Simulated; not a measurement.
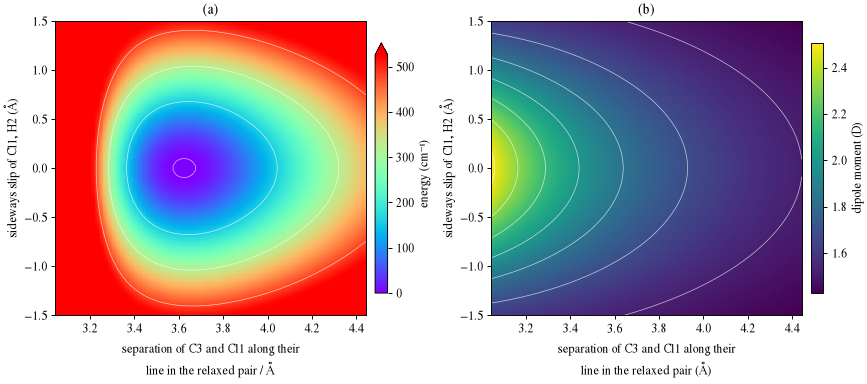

The pair ClH···CO. First axis: separation of C3 and Cl1 along their line in the relaxed pair. Second axis: sideways slip of Cl1, H2. Nothing is relaxed (both partners rigid). The grid has 11 × 11 points; 101 points were computed and 20 follow by symmetry. Points are written as (first, second). Energies are in cm⁻¹, from the lowest grid point. Theory: RKS wB97X-V/def2-SVPD.

Panel (a) is the energy and panel (b) the computed dipole moment on the same grid.

The picture shows a smooth colour map with a few white contour lines, one colour for all values above the top of the scale. Between grid points the surface is interpolated.

How does the dipole moment vary over the map, and what is it at the lowest grid point?

Leaving out the highest fifth of the energies, it runs from 1.43 D at (4.443 Å, 1.5 Å) to 2.28 D at (3.190 Å, 0.0 Å). At the lowest grid point, (3.573 Å, 0.0 Å), it is 1.89 D.

Cost: the run behind this (4 atoms in its input) took 9.2 min on one thread of Arm Neoverse V1. Command: `dft run input.yaml --threads 1 --pin off --max-ram 2560MiB --backend cpu --events-out ev --progress --plain --runs-dir out`. The host was shared with other jobs. The program was a development build.
